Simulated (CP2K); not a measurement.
# PM6 run of AlNH3 (SMILES [NH2][AlH])

What is the energy change on altering one bond length of AlNH3 at PM6? 

The results are computed with CP2K 2026.2.

2 further runs of the same task are left out: 2 set aside as unsound or not needed. Runs told in other sessions of the task aren't counted.

## Step 1: The system as given

The species is AlNH3 (5 atoms), meant as a doublet with charge 0. As SMILES, `[NH2][AlH]`. The shape is that of a PBE0-D4/def2-TZVP optimisation. This is one conformer, not always the lowest.

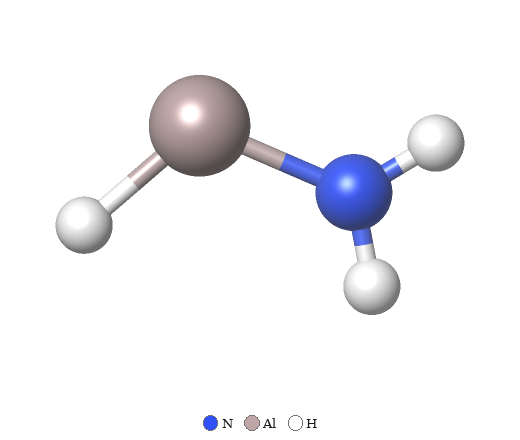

Viewed from a chosen angle; nitrogen blue, aluminium light grey, hydrogen white.

## Step 2: The energy at PM6

Contents of run.inp:

```
&GLOBAL
   PROJECT_NAME run
   RUN_TYPE ENERGY
   PRINT_LEVEL MEDIUM
&END GLOBAL

&FORCE_EVAL
   METHOD QS
   &DFT
      MULTIPLICITY 2
      UKS T
      &QS
         METHOD PM6
         EPS_DEFAULT 1.0E-10
         &SE
            &COULOMB
               CUTOFF [angstrom] 50
               RC_RANGE [angstrom] 0
            &END COULOMB
            &EXCHANGE
               CUTOFF [angstrom] 50
               RC_RANGE [angstrom] 0
            &END EXCHANGE
         &END SE
      &END QS
      &POISSON
         PERIODIC NONE
         POISSON_SOLVER ANALYTIC
      &END POISSON
      # self-consistent field
      &SCF
         SCF_GUESS ATOMIC
         EPS_SCF 1.0E-06
         MAX_SCF 100
         ADDED_MOS 8
         &DIAGONALIZATION
            ALGORITHM STANDARD
         &END DIAGONALIZATION
         &MIXING
            METHOD DIRECT_P_MIXING
            ALPHA 0.4
         &END MIXING
      &END SCF
      # extra output
      &PRINT
         &MOMENTS
            PERIODIC F
            REFERENCE COM
            MAX_MOMENT 1
         &END MOMENTS
         &MO ON
            ENERGIES T
            OCCUPATION_NUMBERS T
            NDIGITS 6
            &EACH
               QS_SCF 0
            &END EACH
            ADD_LAST NUMERIC
         &END MO
         &HIRSHFELD OFF
         &END HIRSHFELD
      &END PRINT
   &END DFT
   # structure
   &SUBSYS
      # vacuum box
      &CELL
         ABC 17.8 19.5 17.4
         PERIODIC NONE
      &END CELL
      &COORD
         N     -0.116600    -0.660800     0.175100
         Al     0.836600     0.833900     0.120800
         H      0.148500    -1.505300     0.655500
         H     -1.010300    -0.782800    -0.277400
         H      0.191800     2.041400    -0.715400
      &END COORD
      &TOPOLOGY
         &CENTER_COORDINATES
         &END CENTER_COORDINATES
      &END TOPOLOGY
   &END SUBSYS
&END FORCE_EVAL
```

Launch:

```
OMP_NUM_THREADS=1 cp2k.psmp run.inp > run.out
```

Standard output:

```text
CP2K| version string:                                       CP2K version 2026.2
[...]
 GLOBAL| Method name                                                        CP2K
[...]
 GLOBAL| Run type                                                         ENERGY
[...]
                             - Atoms:                                          5
[...]
                             - Spherical basis functions:                     16
[...]
 Number of electrons:                                                          6
[...]
     1 P_Mix/Diag. 0.40E+00    0.0     0.45033689        -6.8732114268 -6.87E+00
[...]
    17 DIIS/Diag.  0.10E-06    0.0     0.00000020        -9.8845660778 -9.86E-12
  *** SCF run converged in    17 steps ***
  Core-core repulsion energy [eV]:                            300.46103747259792
  Core Hamiltonian energy [eV]:                              -438.87012810139947
  Two-electron integral energy [eV]:                         -261.12726233755194
  Electronic energy [eV]:                                    -569.43375927017541
  Total energy [eV]:                                         -268.97272179757755
  Atomic reference energy [eV]:                               271.87956840391490
  Heat of formation [kcal/mol]:                                67.03348051648661
[...]
 SE_DIPOLE| Moment [Debye]          0.23151555       0.85719955      -0.20686409
 SE_DIPOLE| Derivative [a.u.]       0.00000000       0.00000000       0.00000000
 ENERGY| Total FORCE_EVAL ( QS ) energy [hartree]             -9.884566077765699
[...]
```

Wall time 0.24 s (1 thread of Arm Neoverse V2, shared host).

## Step 3: The distorted shape, same level

Contents of qs.inp:

```
&global
  project_name qs
  run_type ENERGY
  print_level MEDIUM
&end

&force_eval
  method QUICKSTEP
  &dft
    multiplicity 2
    unrestricted_kohn_sham T
    &qs
      method PM6
      eps_default 1.0E-10
      &se
        &coulomb
          cutoff [angstrom] 50
          rc_range [angstrom] 0
        &end
        &exchange
          cutoff [angstrom] 50
          rc_range [angstrom] 0
        &end
      &end
    &end
    &poisson
      periodic NONE
      poisson_solver ANALYTIC
    &end
    &scf
      scf_guess ATOMIC
      eps_scf 1.0E-06
      max_scf 100
      added_mos 8
      &diagonalization
        algorithm STANDARD
      &end
      &mixing
        method DIRECT_P_MIXING
        alpha 0.4
      &end
    &end
    &print
      &moments
        periodic F
        reference COM
        max_moment 1
      &end
      &mo ON
        energies T
        occupation_numbers T
        ndigits 6
        &each
          qs_scf 0
        &end
        add_last NUMERIC
      &end
      &hirshfeld OFF
      &end
    &end
  &end
  &subsys
    &cell
      abc 17.8 20.5 18
      periodic NONE
    &end
    &coord
      N      0.399227    -1.626775     0.844043
      Al     1.352427    -0.132075     0.789743
      H      0.664327    -2.471275     1.324443
      H     -0.494473    -1.748775     0.391543
      H      0.191800     2.041400    -0.715400
    &end
    &topology
      &center_coordinates
      &end
    &end
  &end
&end
```

Launch:

```
OMP_NUM_THREADS=1 cp2k.psmp -i qs.inp > qs.out 2>&1
```

Standard output:

```text
CP2K| version string:                                       CP2K version 2026.2
[...]
 GLOBAL| Method name                                                        CP2K
[...]
 GLOBAL| Run type                                                         ENERGY
[...]
                             - Atoms:                                          5
[...]
                             - Spherical basis functions:                     16
[...]
 Number of electrons:                                                          6
[...]
     1 P_Mix/Diag. 0.40E+00    0.0     0.54701800        -7.0468646625 -7.05E+00
[...]
    17 DIIS/Diag.  0.30E-06    0.0     0.00000041        -9.8602731087 -4.52E-12
  *** SCF run converged in    17 steps ***
  Core-core repulsion energy [eV]:                            281.79362642897127
  Core Hamiltonian energy [eV]:                              -433.38183420818120
  Two-electron integral energy [eV]:                         -233.44693742578582
  Electronic energy [eV]:                                    -550.10530292107410
  Total energy [eV]:                                         -268.31167649210283
  Atomic reference energy [eV]:                               271.87956840391490
  Heat of formation [kcal/mol]:                                82.27754861022271
[...]
 SE_DIPOLE| Moment [Debye]          0.72803383       1.06959681      -0.01230796
 SE_DIPOLE| Derivative [a.u.]       0.00000000       0.00000000       0.00000000
 ENERGY| Total FORCE_EVAL ( QS ) energy [hartree]             -9.860273108728940
[...]
```

It took 0.24 s on 1 thread of Arm Neoverse V2, shared host.

## Step 4: Results

Level: PM6.

| quantity | value |
| --- | --- |
| first shape: total energy | -9.88457 Eh |
| first shape: dipole moment | 0.91 D |
| first shape: HOMO energy (highest over α and β) | -7.68 eV |
| first shape: LUMO energy (lowest over α and β) | 0.24 eV |
| first shape: heat of formation | 67.0 kcal/mol |
| distorted shape: total energy | -9.86027 Eh |
| distorted shape: dipole moment | 1.29 D |
| distorted shape: HOMO energy (highest over α and β) | -8.86 eV |
| distorted shape: LUMO energy (lowest over α and β) | 1.43 eV |
| distorted shape: heat of formation | 82.3 kcal/mol |
| energy change with the Al2–H5 bond stretched from 1.604 to 2.887 Å | 0.661 eV |

What this shows: With the Al2–H5 bond stretched from 1.604 to 2.887 Å the energy rises by 0.66 eV (15.2 kcal/mol). The first shape isn't relaxed at this level, so the change isn't measured from a minimum.
